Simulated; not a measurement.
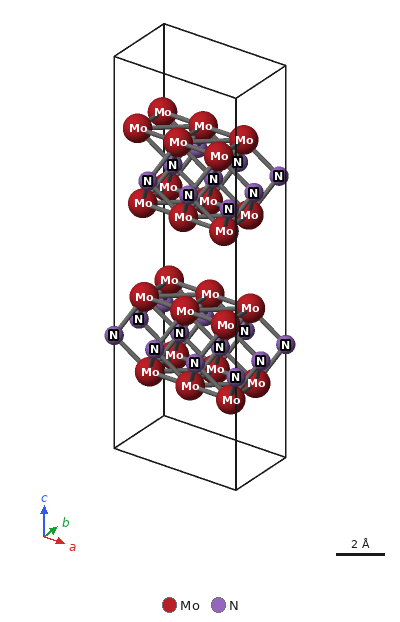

The input geometry (ball-and-stick view of the 3 × 2 repeat of the cell, with the vacuum cut short, seen slightly off an axis).

# Run report: Mo2N, single-point calculation

Mo2N (slab, 6 atoms in the cell), set up with DFT, PBE, dispersion d3bj, plane waves, PAW, PAW set soft_1.

The input:
```yaml
crystal:
  lattice:
    - [2.771671825, 0.0, 0.0]
    - [-1.3858359125, 2.4003382114, 0.0]
    - [0.0, 0.0, 23.14174696]
  atoms:
    - { symbol: Mo, position: [0.3333333333, 0.6666666667, 0.3163492148], spin: 2.0 }
    - { symbol: Mo, position: [0.6666666667, 0.3333333333, 0.1944537726] }
    - { symbol: "N", position: [0.0, 0.0, 0.2554014937] }
    - { symbol: Mo, position: [0.1666666667, 1.6666666667, 0.6283772347] }
    - { symbol: Mo, position: [0.5, 1.3333333333, 0.5064817924] }
    - { symbol: "N", position: [-0.1666666667, 1.0, 0.5674295135] }
basis:
  ecutwfc: 420
kpoints:
  mp_grid: { grid: [12, 12, 1] }
hamiltonian:
  xc: pbe
  pseudopotentials: { kind: paw, paw: { folder: soft_1 } }
  dispersion: d3bj
scf:
  occupations: { method: gaussian, width: 0.1 }
  max_iter: 100
output:
  forces: true
  eigenvalues: true
efield:
  axis: 3
  dipole_correction: true
  ramp_width: 0.04
```

Hardware: 2 threads of Arm Neoverse V2, 24 GiB of memory available, shared host.

Command:
```bash
dft run input.yaml --threads 2 --pin off --max-ram 6144MiB --backend cpu --events-out ev --progress --plain --runs-dir out
```

Output:
```
Error: inconsistent input (magnetization.spin_polarized): false but per-atom `spin:`, `per_species`, `initial_magnetization`, `magnetic_field`, or `spin_locking` is set
```

What the run reported:

| quantity | value |
| --- | --- |
| outcome | refused by the program |

Diagnosis:

The input was spoiled on purpose: a moment without spin polarisation (`magnetization` and `crystal.atoms[0].spin`). The program refused the input: “inconsistent input (magnetization.spin_polarized): false but per-atom `spin:`, `per_species`, `initial_magnetization`, `magnetic_field`, or `spin_locking` is set”

Run time: the run behind this (6 atoms in its input) lasted 0.02 s of wall time on 2 threads of Arm Neoverse V2. The machine was shared with other jobs. The program was a development build.
